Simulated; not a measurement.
# Run report: Se, single-point calculation

The run: single-point calculation of Se (2 atoms in the cell). Method and program: DFT, PBE, norm-conserving pseudopotentials, the program's default files, scalar-relativistic, no spin polarisation.

It belongs to a series of runs on one base structure; here: volume scaled by 0.4, norm-conserving files.

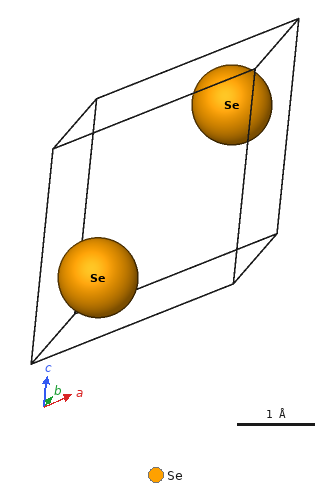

The structure as given in the input (ball-and-stick view of the reduced cell, seen slightly off an axis). Near neighbours in the crystal (not all of them lie inside the picture): Se has 6 Se at 2.09 Å.

**The input**
```yaml
crystal:
  lattice:
    - [1.4742787617, -0.85117524, 2.4097320045]
    - [0.0, 1.7023504799, 2.4097320045]
    - [-1.4742787617, -0.85117524, 2.4097320045]
  atoms:
    - { symbol: Se, position: [0.25, 0.25, 0.25] }
    - { symbol: Se, position: [-0.25, -0.25, -0.25] }
kpoints:
  mp_grid: { grid: [13, 13, 13] }
scf:
  occupations: { method: fermi_dirac, width: 0.08 }
hamiltonian:
  xc: pbe
  pseudopotentials: { kind: nc }
output:
  forces: true
  stress: true
  eigenvalues: true
```

Machine: 1 thread of Arm Neoverse V1, 24 GiB of memory available, shared host.

Command:
```bash
dft run input.yaml --threads 1 --pin off --max-ram 2048MiB --backend cpu --events-out ev --progress --plain --runs-dir out
```

**Log**
```
Engine: dft, aarch64-unknown-linux-gnu
Pseudopotentials: kind: nc
Pseudopotential: Se, nc, valence charge 16, recommended cutoff 1170.089609 eV (normal), Se.nc.paw
Functional definition: PBE
  parameter kappa = 0.804
  parameter beta = 0.06672455060314922
  exchange = pbe_x(kappa = kappa, mu = beta*pi^2/3)
  correlation = pbe_c(beta = beta)
Crystal: 2 atoms, lattice volume = 18.143 Å³
Basis set: ecut = 1170.089609 eV, 1639 PW (Γ), exchange–correlation on 72×72×72 points (8 copies of the dense FFT grid, shifted against one another)
Bands: 20, of which v1, the nominal top of the filled ones, is band 16 counted from 1 (15 counted from 0)
Symmetry: 24 space group operations
Space group: R-3m (ITA 166), of the structure as read, at distance tolerance 2.6e-5 Å
k-points: 231 of 2197
Non-local potential: Se, projectors of the file, l = 0: 2, l = 1: 2, l = 2: 2
Initial density: superposition of atomic densities (chi_scale 0.1, normalization cell)
Initial wavefunctions: pseudopotential atomic-orbital guess
Functional: x = pbe(κ = 0.804, μ = 0.2195149727645171), c = pbe(β = 0.06672455060314922)
SCF iter   1: F=—  HF=-6581.810336 eV  |F-HF|=—  |Δ(HF+E_count)|=         —  Δρ=5.18e-2  dr2=2.13e-1  ethr=3.10e-3  ⟨swp⟩=6.1  Hψ=24028  notcnv=0
preconditioner: auto → none  [metal: Δε(μ)=0.012 eV  Ē_g=18.047 eV  σ=0.080 eV  W_gap=0.04  n_scr=8 (ndim 8)  ℏωp=30.2 eV  f_vac=0.000  D(μ)=0.64/eV (n_scr^D=0)  sad-step TF]
SCF iter   2: F=—  HF=-6581.790727 eV  |F-HF|=—  |Δ(HF+E_count)|=   1.96e-2  Δρ=3.25e-2  dr2=8.92e-2  ethr=6.65e-4  ⟨swp⟩=1.0  Hψ=6477  notcnv=0
SCF iter   3: F=—  HF=-6581.772781 eV  |F-HF|=—  |Δ(HF+E_count)|=   1.79e-2  Δρ=1.68e-3  dr2=1.22e-4  ethr=2.79e-4  ⟨swp⟩=2.0  Hψ=5555  notcnv=0
SCF iter   4: F=—  HF=-6581.772739 eV  |F-HF|=—  |Δ(HF+E_count)|=   4.24e-5  Δρ=5.54e-4  dr2=2.48e-5  ethr=3.81e-7  ⟨swp⟩=2.6  Hψ=8556  notcnv=0
SCF iter   5: F=—  HF=-6581.772706 eV  |F-HF|=—  |Δ(HF+E_count)|=   3.28e-5  Δρ=5.70e-5  dr2=1.74e-7  ethr=7.74e-8  ⟨swp⟩=2.0  Hψ=6023  notcnv=0
SCF iter   6: F=-6581.772706 eV  HF=-6581.772706 eV  |F-HF|=8.88e-9  |Δ(HF+E_count)|=   6.67e-8  Δρ=1.42e-5  dr2=1.85e-8  ethr=3.13e-10  ⟨swp⟩=6.1  Hψ=20891  notcnv=0
SCF 1 converged in 6 iterations: F = -6581.772706 eV  dr2 = 1.85e-8
```

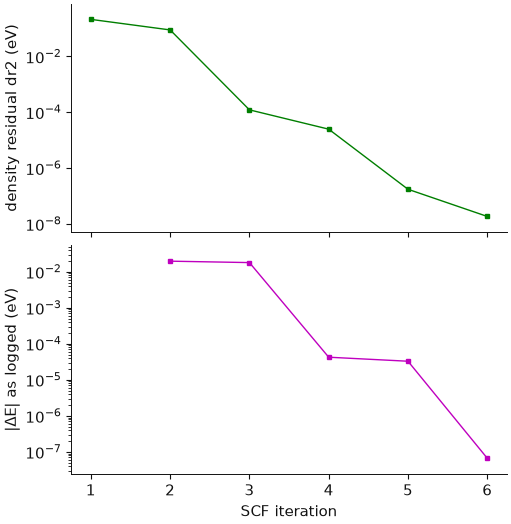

Convergence of the self-consistent field: density residual dr2 and size of the energy change against the SCF iteration. The residual falls at every step.

```
SCF converged after 6 iterations
Free energy (F): -6581.772706 eV
Harris-Foulkes:  -6581.772706 eV  (|F-HF|=8.88e-9)
Internal energy: -6581.759467 eV  (E = F + TS)
E sigma→0 (E₀):  -6581.766086 eV
Entropy (-TS):   -0.013239 eV (-6.620 meV/atom)
Fermi energy:    34.429165 eV
--- Per-component energies (eV) ---
  E_band       = -84.598077
  E_kinetic    = 4358.045440
  E_local      = -3160.175418  (includes V_loc(G=0)·N_el)
  E_nonlocal   = -2521.280570
  E_hartree    = 1097.936522
  E_xc         = -1341.329335
  E_vxc        = -957.067909  (∫ρ·V_xc dr)
  E_ewald      = -5014.956106
  E_smearing   = -0.013239  (= −TS)
  E_closure    = -0.000000  (closes the sum)
  Σ components = -6581.772706   (vs F -6581.772706, Δ=0.00e0)
--- Forces (eV/Å), atoms counted from 1 ---
  atom   1  Se    -0.00000000     0.00000000     0.00000000
  atom   2  Se    -0.00000000     0.00000000     0.00000000
  max |Σ_I F_I| component: 2.21e-24 eV/Å
--- Stress (GPa, compression-positive) ---
      396.817520       0.000000      -0.000000
        0.000000     396.817520      -0.000000
       -0.000000      -0.000000     397.179327
  P = ⅓ Tr σ = 396.9381 GPa (3969.381 kbar)
--- Band table (eV; the first three rows and the last of 231) ---
  k-point 0: bands = ["-18.0391", "-18.0391", "-17.7625", "-17.7618", "-17.7618", "-17.4181", "-17.4179", "-17.4179", "-17.2450", "-17.2450", "5.5452", "26.8842", "26.9118", "26.9118", "32.4873", "35.9073", "35.9343", "35.9343", "38.1303", "38.1303"]
  k-point 1: bands = ["-18.0280", "-18.0280", "-17.7571", "-17.7566", "-17.7561", "-17.4225", "-17.4223", "-17.4221", "-17.2570", "-17.2570", "5.6974", "25.5894", "26.8523", "26.8761", "33.1533", "36.0358", "36.2463", "36.2709", "36.6960", "36.6983"]
  k-point 2: bands = ["-17.9955", "-17.9955", "-17.7424", "-17.7399", "-17.7394", "-17.4361", "-17.4350", "-17.4348", "-17.2922", "-17.2922", "6.1539", "23.0280", "26.7884", "26.8105", "33.3389", "34.6559", "34.6563", "36.9028", "37.2113", "37.2388"]
  k-point 230: bands = ["-17.7245", "-17.6937", "-17.6098", "-17.6082", "-17.6068", "-17.5974", "-17.5815", "-17.5592", "-17.5518", "-17.5507", "11.7392", "12.3843", "25.7298", "26.7810", "28.8926", "29.9126", "33.8689", "34.5336", "45.0669", "45.3115"]
```

**Key numbers**

| quantity | value |
| --- | --- |
| outcome | converged |
| space group (tolerance 0.01 Å) | Pm-3m (221) |
| electrons treated | 32 |
| free energy | −6581.7727 eV |
| Fermi energy | 34.429 eV |
| pressure | 396.94 GPa |
| largest force (length of the vector) | under 0.001 eV/Å |
| wall time | 16 s |
| peak memory | 0.43 GiB |

**Remarks**

The cell is under a pressure of 397 GPa at this level, so it is not at its equilibrium volume.
